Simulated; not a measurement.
# Changing one interface of Ag/SiC/Ag, part 7 of 7

The clean Ag/SiC/Ag junction against two with a changed interface. Both electrodes are Ag fcc(111); the barrier is SiC wurtzite(0001) (whole bilayers). In the first transport cell, after relaxation, the nearest pair of electrode and barrier is Ag–C at 2.20 Å, along the normal, at the lower face and Ag–Si at 2.84 Å, at a slant, at the upper one. Added layers are forced onto the same net, whatever their own spacing. All share a net of side 2.934 Å, which strains the lower electrode by +0.0 % and the barrier by -5.1 %, against typed lattice constants near PBE's. The first steps treat the bulk electrodes alone.

PBE DFT, plane waves, PAW files (the session's first sound run).

So far, transmission at the Fermi level (a spin, zone mean): step 4 (the open system: T(E), inserted clean, atomic planes in the barrier 8) 0.0291; step 5 (conductance on a fine mesh, inserted clean, atomic planes in the barrier 8) 0.0332; step 10 (transmission over a wide range of energy, inserted 1 monolayer of Pt at the …) 0.0256; step 11 (conductance, inserted 1 monolayer of Pt at the left face, gap between the …) 0.0316.

**13. The same cell, other settings**

This step: PBE DFT, plane waves, PAW files; ballistic transmission by layer matching between semi-infinite leads; changed: output.transmission.kmesh = [27, 27], output.transmission.temperature = 900.0.

System of this step: Ag/SiC/Ag. The cell holds 24 atoms: 16 Ag, 4 C and 4 Si. Cell: a = 2.934 Å, b = 2.934 Å, c = 60.379 Å, α = 90.0°, β = 90.0°, γ = 120.0°. Regions: left electrode, 8 atoms (8 Ag); barrier, 8 atoms (4 C and 4 Si); right electrode, 8 atoms (8 Ag). Vacuum lies along c.

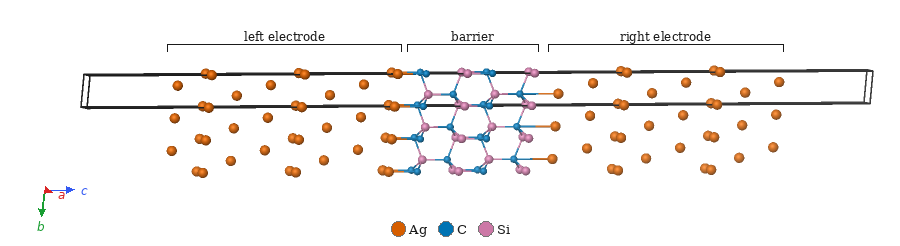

The cell of this step (silver orange, carbon blue, silicon pink). Bonds to atoms that aren't drawn are left out. 1×3×1 cells are drawn. Some periodic images of atoms are drawn too.

This run repeats an earlier one, its twin (the spectrum run, 8 atomic planes between the electrodes, clean), with two settings changed (output.transmission.kmesh, output.transmission.temperature; files written aside). It is meant to test whether the mesh across the current is converged and how the leads' temperature enters. Where the input is shown as a difference, that is against the step before, not the twin.

Contents of input.yaml:

```yaml
crystal:
  lattice:
    - [2.934, 0.0, 0.0]
    - [-1.467, 2.5409185347, 0.0]
    - [0.0, 0.0, 60.3786733137]
  atoms:
    - { symbol: Ag, position: [0.66666667, 0.33333333, 0.1159349753] }
    - { symbol: Ag, position: [0.0, 0.0, 0.155562408] }
    - { symbol: Ag, position: [0.33333333, 0.66666667, 0.1951898408] }
    - { symbol: Ag, position: [0.66666667, 0.33333333, 0.2348172735] }
    - { symbol: Ag, position: [0.0, 0.0, 0.2744447062] }
    - { symbol: Ag, position: [0.33333333, 0.66666667, 0.314072139] }
    - { symbol: Ag, position: [0.66666667, 0.33333333, 0.3536995717] }
    - { symbol: Ag, position: [0.0, 0.0, 0.3930489162] }
    - { symbol: C, position: [0.0, 0.0, 0.4295263385] }
    - { symbol: Si, position: [0.33333333, 0.66666667, 0.439623282] }
    - { symbol: C, position: [0.33333333, 0.66666667, 0.4715209705] }
    - { symbol: Si, position: [0.0, 0.0, 0.4823770978] }
    - { symbol: C, position: [0.0, 0.0, 0.5140248852] }
    - { symbol: Si, position: [0.33333333, 0.66666667, 0.5249207826] }
    - { symbol: C, position: [0.33333333, 0.66666667, 0.5566128411] }
    - { symbol: Si, position: [0.0, 0.0, 0.5681338279] }
    - { symbol: Ag, position: [0.33333333, 0.66666667, 0.6058746953] }
    - { symbol: Ag, position: [0.66666667, 0.33333333, 0.6463004283] }
    - { symbol: Ag, position: [0.0, 0.0, 0.685927861] }
    - { symbol: Ag, position: [0.33333333, 0.66666667, 0.7255552938] }
    - { symbol: Ag, position: [0.66666667, 0.33333333, 0.7651827265] }
    - { symbol: Ag, position: [0.0, 0.0, 0.8048101592] }
    - { symbol: Ag, position: [0.33333333, 0.66666667, 0.844437592] }
    - { symbol: Ag, position: [0.66666667, 0.33333333, 0.8840650247] }
kpoints:
  mp_grid: { grid: [12, 12, 1] }
scf:
  occupations: { method: fermi_dirac, width: 0.1 }
  max_iter: 150
hamiltonian:
  xc: pbe
output:
  transmission:
    kmesh: [27, 27]
    e_range: [-2.5, 2.5]
    de: 0.1
    leads: [[3, 4], [20, 21]]
    temperature: 900.0
  dos: { projected: true, e_range: [-6, 5], de: 0.05 }
  write_potential: true
  write_density: true
  volumetric_format: npy
```

Command:

```
$ dft run input.yaml --threads 4 --pin off --max-ram 12288MiB --backend cpu --events-out ev --progress --plain --runs-dir out
```

Numbers of over 12 decimals in the logs are rounded to 6 here.

What it wrote:

```text
[...]
Crystal: 24 atoms, lattice volume = 450.126 Å³
Basis set: ecut = 420 eV, 8697 PW (Γ)
Bands: 202, of which v1, the nominal top of the filled ones, is band 168 counted from 1 (167 counted from 0)
Symmetry: 6 space group operations
[...]
k-points: 19 of 144 (time reversal used)
[...]
SCF iter   1: F=—  HF=-124994.111639 eV  |F-HF|=—  |Δ(HF+E_count)|=         —  Δρ=5.28e-3  dr2=2.52e1  ethr=1.77e-3  ⟨swp⟩=6.3  Hψ=14957  notcnv=0  defer=123
[...]
SCF iter  12: F=-124993.809822 eV  HF=-124993.809822 eV  |F-HF|=1.91e-8  |Δ(HF+E_count)|=   9.17e-9  Δρ=7.89e-7  dr2=2.03e-8  ethr=2.98e-11  ⟨swp⟩=11.8  Hψ=13984  notcnv=0
SCF 1 converged in 12 iterations: F = -124993.809822 eV  dr2 = 2.03e-8
[...]
transmission: 355 of 3525 steps passed
transmission: 705 of 3525 steps passed
[...]
transmission: 3525 of 3525 steps passed
[...]
SCF converged after 12 iterations
Free energy (F): -124993.809822 eV
[...]
Internal energy: -124993.608178 eV  (E = F + TS)
E sigma→0 (E₀):  -124993.709000 eV
Entropy (-TS):   -0.201644 eV (-8.402 meV/atom)
Fermi energy:    11.347446 eV
[...]
--- Band table (eV; the first three rows and the last of 19) ---
  k-point 0: bands = [... 164 lower, 9.8590, 10.2327, 10.2327, 10.3380, 10.6517, 10.6517, 10.7965, 11.0437, ... 30 higher]
  k-point 1: bands = [... 164 lower, 9.7476, 10.0190, 10.0387, 10.1884, 10.4729, 10.4858, 10.7698, 10.8964, ... 30 higher]
  k-point 2: bands = [... 164 lower, 9.5276, 9.6166, 9.7528, 10.0364, 10.0791, 10.5048, 10.5222, 10.7787, ... 30 higher]
  k-point 18: bands = [... 164 lower, 14.4687, 14.4691, 14.4930, 14.5249, 14.5489, 14.6137, 14.7065, 14.7204, ... 30 higher]
--- Transmission ---
  basis      : 61 plane waves across, 47 finite elements along
  points     : 75, standing for a mesh of 27 x 27
[...]
filled         : 31.8 meV under the level at which it is neutral
    channels       : 8.395062e-1 a spin
[...]
slowest decay  : 0.0628 /Å at (0.0370, 0.0000)
[...]
filled         : 56.8 meV under the level at which it is neutral
    channels       : 8.395062e-1 a spin
[...]
slowest decay  : 0.0582 /Å at (0.0370, 0.0000)
  junction   : crystal 0 to crystal 1, 14.68 to 44.31 Å
    transmission   : 3.130227e-2 a spin
    conductance    : 3.4504e13 S/m² at 900 K (3.4578e13 on every other energy)
[...]
resistance     : 2.7811e-2 Ω µm² beyond half of each lead's own
```

It took 4 min on 4 threads of Arm Neoverse V1, shared host; peak memory 3.1 GiB.

This step gave:

* free energy: -124993.8098 eV
* Fermi energy: 11.35 eV
* transmission at the Fermi level (a spin, zone mean): 0.03130
* channels of the lower lead: 0.8395
* channels of the upper lead: 0.8395
* potential step in the lower lead: 37.8 meV
* ballistic conductance of the lower lead: 8.56e14 S/m²
* potential step in the upper lead: 35.6 meV
* ballistic conductance of the upper lead: 8.52e14 S/m²
* junction conductance: 3.45e13 S/m²
* error estimates by source, in the log's order: 0.2, 0, 23.1, 13.8 %
* resistance-area product beyond the leads: 0.02781 Ω um²

One spin. Transmission, zone mean against energy, zero at the Fermi level:

```csv
energy (eV),"transmission, zone mean"
-2.500,0.227
-2.300,0.257
-2.000,0.228
-1.900,0.253
-1.500,0.225
-1.100,0.181
-1.000,0.138
-0.800,0.144
-0.500,0.114
0.000,0.0313
0.500,0.00850
1.000,0.00414
1.500,0.00319
2.000,0.00875
2.500,0.0134
```

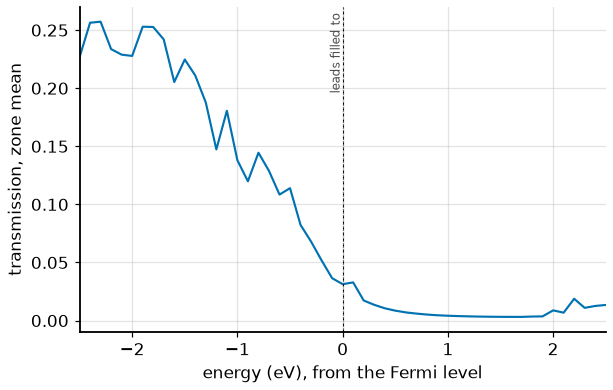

Transmission, zone mean, plotted against energy.

One spin. The open channels, zone mean by energy, zero at the Fermi level:

```
energy (eV)  lower lead  upper lead
    -2.5000       0.454       0.446
    -2.3000       0.454       0.454
    -2.0000       0.536       0.536
    -1.8000       0.536       0.536
    -1.5000       0.602       0.578
    -1.3000       0.635       0.635
    -1.0000       0.643       0.643
    -0.8000       0.709       0.709
    -0.5000       0.742       0.742
    -0.3000       0.750       0.750
     0.0000       0.840       0.840
     0.2000       0.823       0.823
     0.5000       0.815       0.815
     0.7000       0.872       0.872
     1.0000       0.848       0.848
     1.2000       0.840       0.840
     1.5000       0.856       0.856
     1.7000       0.856       0.856
     2.0000       0.807       0.807
     2.2000       0.807       0.790
     2.5000       0.749       0.749
```

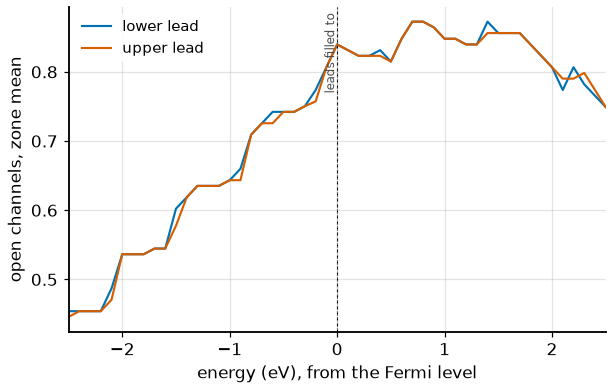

Open channels, zone mean, plotted against energy.

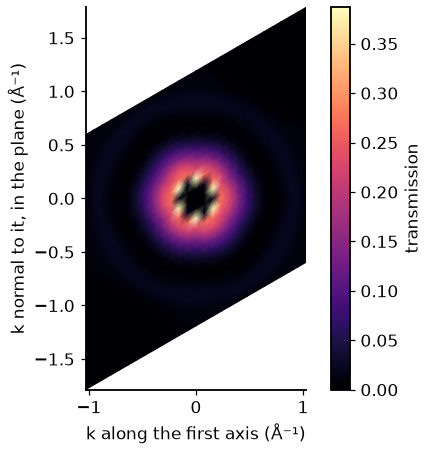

Transmission over k1 and k2. At 0.0000 eV from the Fermi level.

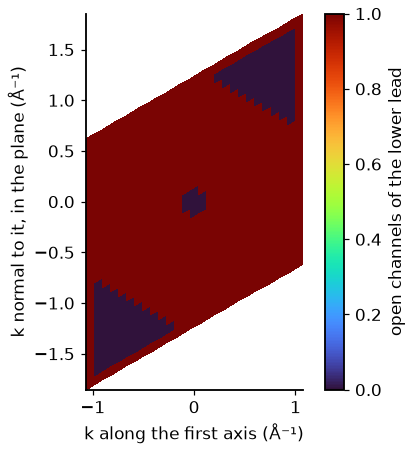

Open channels of the lower lead over k1 and k2. At 0.0000 eV from the Fermi level.

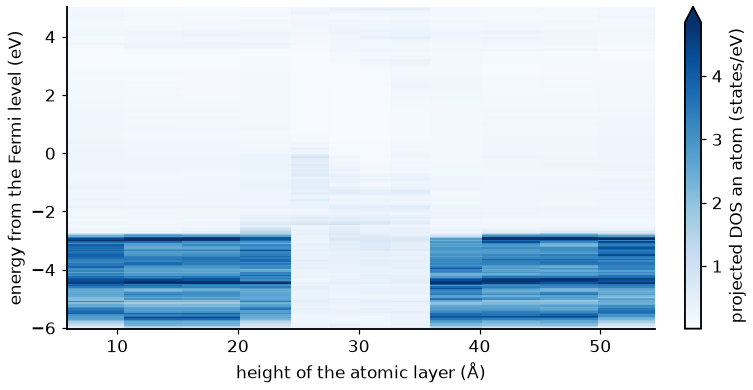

Projected DOS an atom over height of the atomic layer and energy from the Fermi level. Layers: Ag Ag Ag Ag Ag Ag Ag Ag C Si C Si C Si C Si Ag Ag Ag Ag Ag Ag Ag Ag; projections on atoms miss part of the total, and the computed bands can run out at the top of the range; a column is the mean of 2 neighbouring layers, the last of those left over.

The transmission at the Fermi level, both spins, is 0.0626 against 0.0583 in the twin: a change of +7 %, at 1.3 times the CPU time.

**14. What came out**

| Item | Value |
| --- | --- |
| conductance, clean | 3.4e13 S/m² |
| conductance, 1 monolayer of Cr at the left face | 1.1e13 S/m² |
| conductance, 1 monolayer of Pt at the left face | 3.1e13 S/m² |

In words: With 1 monolayer of Cr at the left face the conductance is 0.32 times that of the clean junction. With 1 monolayer of Pt at the left face the conductance is 0.89 times that of the clean junction, a change inside the error estimates. The program's largest error estimate on these conductances is 36 %, from the leads' potential steps, in the run that gave 3.4e13 S/m². In 3 of these 3 runs a lead's potential steps by more than 25 meV, which the program flags as too much. No spin-orbit coupling, phonons, disorder or image charges enter; the interfaces are ordered, one cell wide and lattice-matched by strain. Semilocal gaps are too small, which can bring a band edge of the barrier nearer to the Fermi level than it is.

[Logs are printed without paths, hosts, clocks, repeated set-up lines and the standing remarks that a program may print on its own settings, such as how far it seeks lower states.]

[Hosts, paths, dates, database ids (printed as entryN), source tags and the programs' standing remarks are cut or masked in the printed files.]
